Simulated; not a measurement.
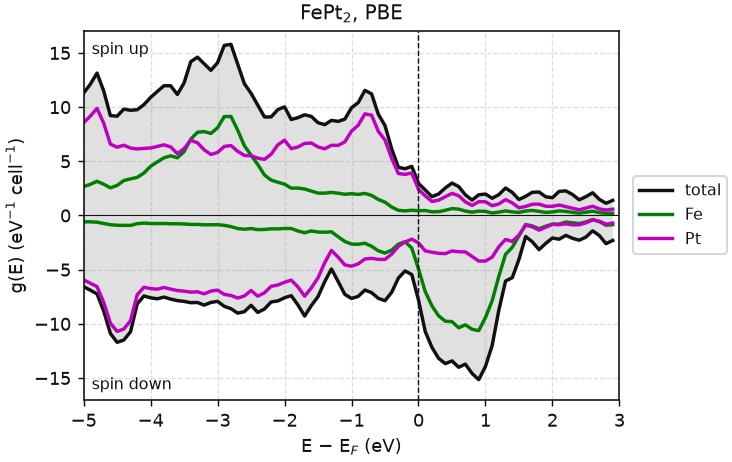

Density of states. Energies are counted from the Fermi level. The partial curves are projected on Löwdin-orthogonalised atomic shells. Spin-down states are drawn negative.

System: FePt₂, space group P1 (No. 1), 12 atoms in the cell.

```yaml
crystal:
  lattice:
    - [-3.95599, 3.55763, 3.81486]
    - [3.95608, -3.55422, 3.81153]
    - [3.95420, 3.55243, -3.81144]
  atoms:
    - { symbol: Fe, position: [0.99479, 0.00258, 0.00753] }
    - { symbol: Fe, position: [0.48320, 0.49476, 0.99467] }
    - { symbol: Fe, position: [0.49319, 0.00190, 0.50789] }
    - { symbol: Fe, position: [0.00099, 0.49699, 0.51171] }
    - { symbol: Pt, position: [0.50591, 0.25689, 0.25082] }
    - { symbol: Pt, position: [0.98989, 0.74561, 0.25459] }
    - { symbol: Pt, position: [0.50576, 0.74642, 0.74128] }
    - { symbol: Pt, position: [0.24881, 0.50038, 0.22794] }
    - { symbol: Pt, position: [0.77313, 0.50164, 0.75102] }
    - { symbol: Pt, position: [0.24392, 0.24369, 0.50063] }
    - { symbol: Pt, position: [0.73153, 0.23257, 0.00050] }
    - { symbol: Pt, position: [0.28320, 0.78341, 0.00060] }
```

DFT PBE, scalar-relativistic, plane waves, PAW, spin-polarised, 3×4×4 k mesh, 420 eV cutoff, Gaussian smearing of 0.1 eV.

### Metal or insulator, and how many states lie at the Fermi level?

It is a metal. The density of states at the Fermi level is about 11 per eV and cell (mean within 0.25 eV), or 0.95 per atom.

### Is the cell magnetic? Give the net moment.

The two spin channels differ: the cell has a net moment of 16.0 μB, with spin up in the majority.

The k mesh is coarse for this system. Spin-orbit coupling is left out, which matters for Pt.

Time and hardware: the PBE single point behind this (12 atoms in its input) took 1.8 min of wall time on 4 threads of Intel Xeon Platinum 8259CL (Skylake/Cascade Lake), with a peak memory of 1.5 GiB. Launch command: `dft run input.yaml --threads 4 --pin off --max-ram 9216MiB --backend cpu --events-out ev --progress --plain --runs-dir out`. The host was shared with other jobs. The program was a development build.
